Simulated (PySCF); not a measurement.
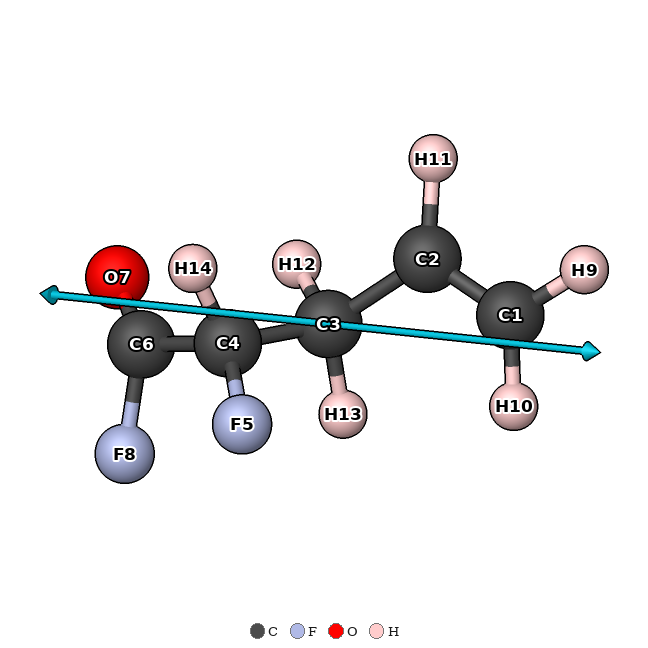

The double arrow shows the direction of the transition dipole to excited singlet state 4 (its length means nothing). Geometry: a distorted geometry made from a computed GFN2-xTB structure, not a minimum. Properties computed with TDDFT B3LYP/def2-SVPD, vertical, gas phase, core orbitals frozen in the response (PySCF 2.14.0).

Question: How is the transition polarised?

Answer: Close to the long direction C1···O7.

Question: Give its energy, strength and character.

Answer: 6.99 eV (177 nm), oscillator strength 0.050, mainly HOMO−3 → LUMO (weight 0.80); transition dipole 1.37 D.

Run time: the TDDFT B3LYP/def2-SVPD run behind this (14 atoms in its input) took 81 s of wall time on one thread (processor not recorded).
